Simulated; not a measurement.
Molecular dynamics, with input and output: C₂H₈Si (part 1 of 4)

System: C₂H₈Si.
Method: RKS PBE-D4/def2-SVP.

It belongs to a series of runs on one base structure; here: dynamics from the last frame of an earlier run. Figures and captions count atoms from 1; the log counts them from 0 in places.

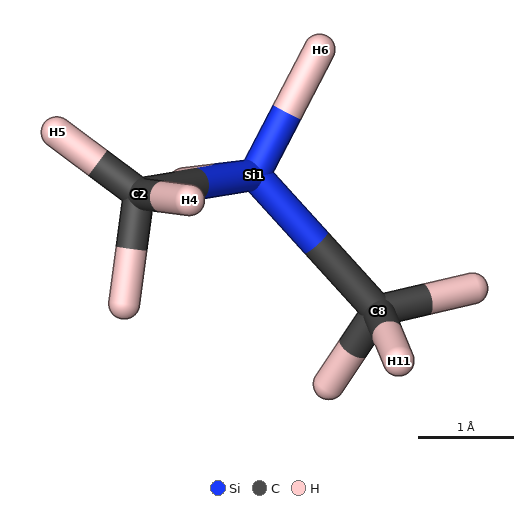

The structure as given in the input (stick view, seen at a tilt; atoms are numbered from 1 in the order of the input). Bond lengths as drawn: C–H 1.04 to 1.17 Å, C–Si 1.87 to 1.96 Å and H–Si 1.44 to 1.48 Å.

### The input
```yaml
crystal:
  periodic: [false, false, false]
  atoms:
    - { symbol: Si, position_ang: [-0.113157, 0.043122, 0.05521] }
    - { symbol: C, position_ang: [0.192509, 0.045523, 1.904359] }
    - { symbol: H, position_ang: [-0.728401, -0.580072, 2.258392] }
    - { symbol: H, position_ang: [0.86301, -0.745682, 2.160521] }
    - { symbol: H, position_ang: [0.391111, 0.9971, 2.371354] }
    - { symbol: H, position_ang: [1.102254, 0.431973, -0.702813] }
    - { symbol: H, position_ang: [-1.147568, 1.000871, -0.213114] }
    - { symbol: C, position_ang: [-0.931967, -1.543854, -0.742209] }
    - { symbol: H, position_ang: [-1.947497, -1.502294, -0.509911] }
    - { symbol: H, position_ang: [-0.729852, -1.802583, -1.821697] }
    - { symbol: H, position_ang: [-0.668164, -2.453707, -0.127651] }
basis:
  gaussian: { orbitals: def2-SVP }
hamiltonian:
  xc: pbe
  dispersion: d4
md:
  timestep: 0.5
  n_steps: 166
  ensemble: nvt_nose_hoover
  temperature: 1000.0
  initial_velocities: maxwell_boltzmann
  seed: 329025
  masses: [{ species: H, mass: 3.016 }]
```

Launch command:
```bash
dft run input.yaml --threads 2 --pin off --max-ram 3072MiB --backend cpu --events-out ev --progress --plain --runs-dir out
```

### Log
```
Engine: dft, aarch64-unknown-linux-gnu
Functional definition: PBE
  parameter kappa = 0.804
  parameter beta = 0.06672455060314922
  exchange = pbe_x(kappa = kappa, mu = beta*pi^2/3)
  correlation = pbe_c(beta = beta)
976 factors; their error is unknown
mean field evaluation 1: about -10058.3274 eV, gradient 6.9e1 eV
mean field evaluation 2: about -10043.5609 eV, gradient 9.4e1 eV
mean field evaluation 4: about -10070.1995 eV, gradient 2.2e0 eV
mean field evaluation 8: about -10070.2151 eV, gradient 5.5e-2 eV
mean field evaluation 16: about -10070.1623 eV, gradient 1.7e-5 eV
mean field -10070.16228380 eV, -370.0716381284 hartree, gradient 1.7e-5 eV, S^2 0.000000; 0 other end points of the search recorded, 0 dependent functions left out
the calculation of the forces begins
reference -10070.16231804 eV, -370.0716393867 hartree; 17, 17 occupied and 69, 69 virtual orbitals, 976 factors
md step     0: t =     0.00 fs  T =  1000.0 K  F+E_penalty+E_count = -10070.33355780 eV  E_kin = 1.163340 eV  conserved = -10069.17021781 eV  (25 SCF iters)
these checks for a lower state are left out or cut short: starts, cluster_reference, orbital_swaps, neighbouring_geometries, increment
976 factors; their error is unknown
mean field -10070.18931758 eV, -370.0726316016 hartree, gradient 2.2e-5 eV, S^2 0.000000; 0 other end points of the search recorded, 0 dependent functions left out
the calculation of the forces begins
reference -10070.18935185 eV, -370.0726328608 hartree; 17, 17 occupied and 69, 69 virtual orbitals, 976 factors
md step     1: t =     0.50 fs  T =  1023.1 K  F+E_penalty+E_count = -10070.36055620 eV  E_kin = 1.190221 eV  conserved = -10069.17033514 eV  (27 SCF iters)
[... from here on the SCF iterations and repeated set-up lines of each step are left out, up to the last step ...]
md step     2: t =     1.00 fs  T =  1047.4 K  F+E_penalty+E_count = -10070.38902275 eV  E_kin = 1.218476 eV  conserved = -10069.17054478 eV  (27 SCF iters)
md step     3: t =     1.50 fs  T =  1070.1 K  F+E_penalty+E_count = -10070.41567125 eV  E_kin = 1.244836 eV  conserved = -10069.17082903 eV  (27 SCF iters)
md step     4: t =     2.00 fs  T =  1087.3 K  F+E_penalty+E_count = -10070.43611037 eV  E_kin = 1.264955 eV  conserved = -10069.17114053 eV  (27 SCF iters)
md step     5: t =     2.50 fs  T =  1095.2 K  F+E_penalty+E_count = -10070.44557942 eV  E_kin = 1.274137 eV  conserved = -10069.17141247 eV  (27 SCF iters)
md step     6: t =     3.00 fs  T =  1090.3 K  F+E_penalty+E_count = -10070.43996561 eV  E_kin = 1.268338 eV  conserved = -10069.17157715 eV  (27 SCF iters)
md step     7: t =     3.50 fs  T =  1070.3 K  F+E_penalty+E_count = -10070.41682832 eV  E_kin = 1.245167 eV  conserved = -10069.17158509 eV  (27 SCF iters)
md step     8: t =     4.00 fs  T =  1035.5 K  F+E_penalty+E_count = -10070.37614041 eV  E_kin = 1.204616 eV  conserved = -10069.17141879 eV  (27 SCF iters)
md step     9: t =     4.50 fs  T =   987.9 K  F+E_penalty+E_count = -10070.32053164 eV  E_kin = 1.149295 eV  conserved = -10069.17110072 eV  (27 SCF iters)
md step    10: t =     5.00 fs  T =   931.9 K  F+E_penalty+E_count = -10070.25493666 eV  E_kin = 1.084084 eV  conserved = -10069.17068915 eV  (26 SCF iters)
md step    11: t =     5.50 fs  T =   872.7 K  F+E_penalty+E_count = -10070.18570374 eV  E_kin = 1.015254 eV  conserved = -10069.17026361 eV  (27 SCF iters)
md step    12: t =     6.00 fs  T =   816.0 K  F+E_penalty+E_count = -10070.11937184 eV  E_kin = 0.949264 eV  conserved = -10069.16990666 eV  (27 SCF iters)
md step    13: t =     6.50 fs  T =   766.4 K  F+E_penalty+E_count = -10070.06142570 eV  E_kin = 0.891540 eV  conserved = -10069.16967835 eV  (27 SCF iters)
md step    14: t =     7.00 fs  T =   726.9 K  F+E_penalty+E_count = -10070.01538454 eV  E_kin = 0.845581 eV  conserved = -10069.16960115 eV  (27 SCF iters)
md step    15: t =     7.50 fs  T =   698.5 K  F+E_penalty+E_count = -10069.98246105 eV  E_kin = 0.812618 eV  conserved = -10069.16965621 eV  (27 SCF iters)
md step    16: t =     8.00 fs  T =   680.7 K  F+E_penalty+E_count = -10069.96183112 eV  E_kin = 0.791875 eV  conserved = -10069.16979653 eV  (27 SCF iters)
md step    17: t =     8.50 fs  T =   671.6 K  F+E_penalty+E_count = -10069.95133113 eV  E_kin = 0.781244 eV  conserved = -10069.16996693 eV  (27 SCF iters)
md step    18: t =     9.00 fs  T =   668.8 K  F+E_penalty+E_count = -10069.94828859 eV  E_kin = 0.778099 eV  conserved = -10069.17012175 eV  (26 SCF iters)
md step    19: t =     9.50 fs  T =   670.5 K  F+E_penalty+E_count = -10069.95021834 eV  E_kin = 0.779979 eV  conserved = -10069.17023590 eV  (27 SCF iters)
md step    20: t =    10.00 fs  T =   674.8 K  F+E_penalty+E_count = -10069.95523194 eV  E_kin = 0.785004 eV  conserved = -10069.17030285 eV  (27 SCF iters)
md step    21: t =    10.50 fs  T =   680.8 K  F+E_penalty+E_count = -10069.96215767 eV  E_kin = 0.791993 eV  conserved = -10069.17033004 eV  (27 SCF iters)
md step    22: t =    11.00 fs  T =   688.0 K  F+E_penalty+E_count = -10069.97044864 eV  E_kin = 0.800388 eV  conserved = -10069.17033105 eV  (27 SCF iters)
md step    23: t =    11.50 fs  T =   696.3 K  F+E_penalty+E_count = -10069.97999258 eV  E_kin = 0.810062 eV  conserved = -10069.17032001 eV  (27 SCF iters)
md step    24: t =    12.00 fs  T =   705.8 K  F+E_penalty+E_count = -10069.99091117 eV  E_kin = 0.821127 eV  conserved = -10069.17030693 eV  (27 SCF iters)
md step    25: t =    12.50 fs  T =   716.7 K  F+E_penalty+E_count = -10070.00340364 eV  E_kin = 0.833774 eV  conserved = -10069.17029873 eV  (27 SCF iters)
md step    26: t =    13.00 fs  T =   729.1 K  F+E_penalty+E_count = -10070.01764198 eV  E_kin = 0.848174 eV  conserved = -10069.17029911 eV  (27 SCF iters)
md step    27: t =    13.50 fs  T =   743.0 K  F+E_penalty+E_count = -10070.03371216 eV  E_kin = 0.864409 eV  conserved = -10069.17030989 eV  (27 SCF iters)
md step    28: t =    14.00 fs  T =   758.6 K  F+E_penalty+E_count = -10070.05158670 eV  E_kin = 0.882453 eV  conserved = -10069.17033095 eV  (27 SCF iters)
md step    29: t =    14.50 fs  T =   775.5 K  F+E_penalty+E_count = -10070.07112769 eV  E_kin = 0.902172 eV  conserved = -10069.17035931 eV  (27 SCF iters)
md step    30: t =    15.00 fs  T =   793.7 K  F+E_penalty+E_count = -10070.09213313 eV  E_kin = 0.923370 eV  conserved = -10069.17038791 eV  (28 SCF iters)
md step    31: t =    15.50 fs  T =   813.1 K  F+E_penalty+E_count = -10070.11444438 eV  E_kin = 0.945900 eV  conserved = -10069.17040493 eV  (28 SCF iters)
md step    32: t =    16.00 fs  T =   833.7 K  F+E_penalty+E_count = -10070.13811432 eV  E_kin = 0.969829 eV  conserved = -10069.17039681 eV  (27 SCF iters)
md step    33: t =    16.50 fs  T =   855.8 K  F+E_penalty+E_count = -10070.16358721 eV  E_kin = 0.995609 eV  conserved = -10069.17035580 eV  (27 SCF iters, 3 dispersion substeps)
md step    34: t =    17.00 fs  T =   880.4 K  F+E_penalty+E_count = -10070.19177949 eV  E_kin = 1.024149 eV  conserved = -10069.17028896 eV  (27 SCF iters, 3 dispersion substeps)
md step    35: t =    17.50 fs  T =   908.3 K  F+E_penalty+E_count = -10070.22393028 eV  E_kin = 1.056659 eV  conserved = -10069.17022609 eV  (27 SCF iters, 3 dispersion substeps)
md step    36: t =    18.00 fs  T =   940.5 K  F+E_penalty+E_count = -10070.26112514 eV  E_kin = 1.094175 eV  conserved = -10069.17021566 eV  (26 SCF iters, 3 dispersion substeps)
md step    37: t =    18.50 fs  T =   977.2 K  F+E_penalty+E_count = -10070.30355014 eV  E_kin = 1.136831 eV  conserved = -10069.17031022 eV  (27 SCF iters, 3 dispersion substeps)
md step    38: t =    19.00 fs  T =  1017.0 K  F+E_penalty+E_count = -10070.34971007 eV  E_kin = 1.183100 eV  conserved = -10069.17054169 eV  (25 SCF iters, 3 dispersion substeps)
md step    39: t =    19.50 fs  T =  1056.8 K  F+E_penalty+E_count = -10070.39597414 eV  E_kin = 1.229360 eV  conserved = -10069.17089988 eV  (27 SCF iters, 3 dispersion substeps)
md step    40: t =    20.00 fs  T =  1091.8 K  F+E_penalty+E_count = -10070.43676318 eV  E_kin = 1.270087 eV  conserved = -10069.17132529 eV  (27 SCF iters, 3 dispersion substeps)
md step    41: t =    20.50 fs  T =  1116.4 K  F+E_penalty+E_count = -10070.46546872 eV  E_kin = 1.298760 eV  conserved = -10069.17172491 eV  (27 SCF iters, 3 dispersion substeps)
md step    42: t =    21.00 fs  T =  1125.4 K  F+E_penalty+E_count = -10070.47588242 eV  E_kin = 1.309267 eV  conserved = -10069.17199836 eV  (27 SCF iters, 3 dispersion substeps)
md step    43: t =    21.50 fs  T =  1115.2 K  F+E_penalty+E_count = -10070.46371797 eV  E_kin = 1.297389 eV  conserved = -10069.17207040 eV  (27 SCF iters, 3 dispersion substeps)
md step    44: t =    22.00 fs  T =  1084.8 K  F+E_penalty+E_count = -10070.42776085 eV  E_kin = 1.261936 eV  conserved = -10069.17191146 eV  (27 SCF iters, 3 dispersion substeps)
md step    45: t =    22.50 fs  T =  1036.0 K  F+E_penalty+E_count = -10070.37032338 eV  E_kin = 1.205192 eV  conserved = -10069.17154602 eV  (27 SCF iters, 3 dispersion substeps)
md step    46: t =    23.00 fs  T =   973.5 K  F+E_penalty+E_count = -10070.29688066 eV  E_kin = 1.132558 eV  conserved = -10069.17104628 eV  (27 SCF iters, 3 dispersion substeps)
md step    47: t =    23.50 fs  T =   903.8 K  F+E_penalty+E_count = -10070.21497803 eV  E_kin = 1.051478 eV  conserved = -10069.17051421 eV  (27 SCF iters, 3 dispersion substeps)
md step    48: t =    24.00 fs  T =   833.7 K  F+E_penalty+E_count = -10070.13268586 eV  E_kin = 0.969920 eV  conserved = -10069.17005418 eV  (27 SCF iters, 3 dispersion substeps)
md step    49: t =    24.50 fs  T =   769.2 K  F+E_penalty+E_count = -10070.05701432 eV  E_kin = 0.894820 eV  conserved = -10069.16974380 eV  (27 SCF iters, 3 dispersion substeps)
md step    50: t =    25.00 fs  T =   714.2 K  F+E_penalty+E_count = -10069.99272319 eV  E_kin = 0.830911 eV  conserved = -10069.16961392 eV  (27 SCF iters, 3 dispersion substeps)
md step    51: t =    25.50 fs  T =   670.7 K  F+E_penalty+E_count = -10069.94182828 eV  E_kin = 0.780230 eV  conserved = -10069.16964576 eV  (27 SCF iters, 3 dispersion substeps)
md step    52: t =    26.00 fs  T =   638.1 K  F+E_penalty+E_count = -10069.90385208 eV  E_kin = 0.742360 eV  conserved = -10069.16978560 eV  (27 SCF iters, 3 dispersion substeps)
md step    53: t =    26.50 fs  T =   614.8 K  F+E_penalty+E_count = -10069.87660975 eV  E_kin = 0.715184 eV  conserved = -10069.16996871 eV  (27 SCF iters, 3 dispersion substeps)
md step    54: t =    27.00 fs  T =   598.1 K  F+E_penalty+E_count = -10069.85718526 eV  E_kin = 0.695843 eV  conserved = -10069.17013978 eV  (28 SCF iters, 3 dispersion substeps)
md step    55: t =    27.50 fs  T =   585.9 K  F+E_penalty+E_count = -10069.84278790 eV  E_kin = 0.681585 eV  conserved = -10069.17026378 eV  (28 SCF iters, 3 dispersion substeps)
md step    56: t =    28.00 fs  T =   576.2 K  F+E_penalty+E_count = -10069.83131812 eV  E_kin = 0.670325 eV  conserved = -10069.17032656 eV  (28 SCF iters, 3 dispersion substeps)
md step    57: t =    28.50 fs  T =   568.1 K  F+E_penalty+E_count = -10069.82162240 eV  E_kin = 0.660910 eV  conserved = -10069.17032810 eV  (26 SCF iters, 3 dispersion substeps)
md step    58: t =    29.00 fs  T =   561.4 K  F+E_penalty+E_count = -10069.81351210 eV  E_kin = 0.653143 eV  conserved = -10069.17027827 eV  (28 SCF iters, 3 dispersion substeps)
md step    59: t =    29.50 fs  T =   556.7 K  F+E_penalty+E_count = -10069.80762811 eV  E_kin = 0.647651 eV  conserved = -10069.17019179 eV  (28 SCF iters, 3 dispersion substeps)
md step    60: t =    30.00 fs  T =   555.0 K  F+E_penalty+E_count = -10069.80521475 eV  E_kin = 0.645661 eV  conserved = -10069.17008755 eV  (28 SCF iters, 3 dispersion substeps)
md step    61: t =    30.50 fs  T =   557.6 K  F+E_penalty+E_count = -10069.80782343 eV  E_kin = 0.648702 eV  conserved = -10069.16998819 eV  (28 SCF iters, 3 dispersion substeps)
md step    62: t =    31.00 fs  T =   565.8 K  F+E_penalty+E_count = -10069.81695593 eV  E_kin = 0.658256 eV  conserved = -10069.16991916 eV  (28 SCF iters, 3 dispersion substeps)
md step    63: t =    31.50 fs  T =   580.5 K  F+E_penalty+E_count = -10069.83367396 eV  E_kin = 0.675363 eV  conserved = -10069.16990455 eV  (28 SCF iters, 3 dispersion substeps)
md step    64: t =    32.00 fs  T =   602.0 K  F+E_penalty+E_count = -10069.85824281 eV  E_kin = 0.700279 eV  conserved = -10069.16995805 eV  (27 SCF iters, 3 dispersion substeps)
md step    65: t =    32.50 fs  T =   629.5 K  F+E_penalty+E_count = -10069.88992201 eV  E_kin = 0.732271 eV  conserved = -10069.17007810 eV  (27 SCF iters, 3 dispersion substeps)
md step    66: t =    33.00 fs  T =   661.6 K  F+E_penalty+E_count = -10069.92700080 eV  E_kin = 0.769652 eV  conserved = -10069.17024309 eV  (27 SCF iters, 3 dispersion substeps)
md step    67: t =    33.50 fs  T =   696.4 K  F+E_penalty+E_count = -10069.96713355 eV  E_kin = 0.810120 eV  conserved = -10069.17041436 eV  (27 SCF iters, 3 dispersion substeps)
md step    68: t =    34.00 fs  T =   731.8 K  F+E_penalty+E_count = -10070.00792264 eV  E_kin = 0.851324 eV  conserved = -10069.17054594 eV  (27 SCF iters, 3 dispersion substeps)
md step    69: t =    34.50 fs  T =   766.4 K  F+E_penalty+E_count = -10070.04759318 eV  E_kin = 0.891526 eV  conserved = -10069.17060048 eV  (27 SCF iters, 3 dispersion substeps)
md step    70: t =    35.00 fs  T =   799.5 K  F+E_penalty+E_count = -10070.08552969 eV  E_kin = 0.930122 eV  conserved = -10069.17056491 eV  (27 SCF iters, 3 dispersion substeps)
md step    71: t =    35.50 fs  T =   831.9 K  F+E_penalty+E_count = -10070.12244902 eV  E_kin = 0.967807 eV  conserved = -10069.17045928 eV  (27 SCF iters, 3 dispersion substeps)
md step    72: t =    36.00 fs  T =   865.0 K  F+E_penalty+E_count = -10070.16007606 eV  E_kin = 1.006255 eV  conserved = -10069.17033526 eV  (27 SCF iters, 3 dispersion substeps)
md step    73: t =    36.50 fs  T =   900.3 K  F+E_penalty+E_count = -10070.20035463 eV  E_kin = 1.047341 eV  conserved = -10069.17026098 eV  (27 SCF iters, 3 dispersion substeps)
md step    74: t =    37.00 fs  T =   938.8 K  F+E_penalty+E_count = -10070.24442817 eV  E_kin = 1.092151 eV  conserved = -10069.17029465 eV  (27 SCF iters, 3 dispersion substeps)
md step    75: t =    37.50 fs  T =   980.1 K  F+E_penalty+E_count = -10070.29177830 eV  E_kin = 1.140146 eV  conserved = -10069.17045799 eV  (27 SCF iters, 3 dispersion substeps)
md step    76: t =    38.00 fs  T =  1021.9 K  F+E_penalty+E_count = -10070.33991137 eV  E_kin = 1.188862 eV  conserved = -10069.17072210 eV  (27 SCF iters, 3 dispersion substeps)
md step    77: t =    38.50 fs  T =  1061.0 K  F+E_penalty+E_count = -10070.38479561 eV  E_kin = 1.234334 eV  conserved = -10069.17101489 eV  (26 SCF iters, 3 dispersion substeps)
md step    78: t =    39.00 fs  T =  1093.5 K  F+E_penalty+E_count = -10070.42193506 eV  E_kin = 1.272149 eV  conserved = -10069.17124881 eV  (27 SCF iters, 3 dispersion substeps)
md step    79: t =    39.50 fs  T =  1116.4 K  F+E_penalty+E_count = -10070.44768047 eV  E_kin = 1.298718 eV  conserved = -10069.17135419 eV  (27 SCF iters, 3 dispersion substeps)
md step    80: t =    40.00 fs  T =  1128.0 K  F+E_penalty+E_count = -10070.46027712 eV  E_kin = 1.312301 eV  conserved = -10069.17130473 eV  (27 SCF iters, 3 dispersion substeps)
md step    81: t =    40.50 fs  T =  1129.0 K  F+E_penalty+E_count = -10070.46026669 eV  E_kin = 1.313405 eV  conserved = -10069.17112613 eV  (27 SCF iters, 3 dispersion substeps)
md step    82: t =    41.00 fs  T =  1121.3 K  F+E_penalty+E_count = -10070.45012408 eV  E_kin = 1.304433 eV  conserved = -10069.17088291 eV  (27 SCF iters, 3 dispersion substeps)
md step    83: t =    41.50 fs  T =  1107.8 K  F+E_penalty+E_count = -10070.43331119 eV  E_kin = 1.288763 eV  conserved = -10069.17065259 eV  (27 SCF iters, 3 dispersion substeps)
md step    84: t =    42.00 fs  T =  1091.4 K  F+E_penalty+E_count = -10070.41312870 eV  E_kin = 1.269631 eV  conserved = -10069.17049717 eV  (27 SCF iters, 3 dispersion substeps)
md step    85: t =    42.50 fs  T =  1073.8 K  F+E_penalty+E_count = -10070.39178684 eV  E_kin = 1.249220 eV  conserved = -10069.17044413 eV  (27 SCF iters, 3 dispersion substeps)
md step    86: t =    43.00 fs  T =  1055.8 K  F+E_penalty+E_count = -10070.36998136 eV  E_kin = 1.228235 eV  conserved = -10069.17048323 eV  (27 SCF iters, 3 dispersion substeps)
md step    87: t =    43.50 fs  T =  1036.7 K  F+E_penalty+E_count = -10070.34702744 eV  E_kin = 1.206030 eV  conserved = -10069.17057815 eV  (27 SCF iters, 3 dispersion substeps)
md step    88: t =    44.00 fs  T =  1015.3 K  F+E_penalty+E_count = -10070.32138720 eV  E_kin = 1.181111 eV  conserved = -10069.17068441 eV  (27 SCF iters, 3 dispersion substeps)
md step    89: t =    44.50 fs  T =   990.1 K  F+E_penalty+E_count = -10070.29132869 eV  E_kin = 1.151779 eV  conserved = -10069.17076695 eV  (27 SCF iters, 3 dispersion substeps)
md step    90: t =    45.00 fs  T =   959.9 K  F+E_penalty+E_count = -10070.25547693 eV  E_kin = 1.116678 eV  conserved = -10069.17080479 eV  (27 SCF iters, 3 dispersion substeps)
md step    91: t =    45.50 fs  T =   924.2 K  F+E_penalty+E_count = -10070.21314781 eV  E_kin = 1.075129 eV  conserved = -10069.17079168 eV  (27 SCF iters, 3 dispersion substeps)
md step    92: t =    46.00 fs  T =   883.0 K  F+E_penalty+E_count = -10070.16445992 eV  E_kin = 1.027242 eV  conserved = -10069.17073212 eV  (27 SCF iters, 3 dispersion substeps)
```

The PBE-D4/def2-SVP dynamics run behind this (11 atoms in its input) took 3.2 min on 2 threads of Arm Neoverse V1, with a peak memory of 0.11 GiB. The host was shared with other jobs. The program was a development build.
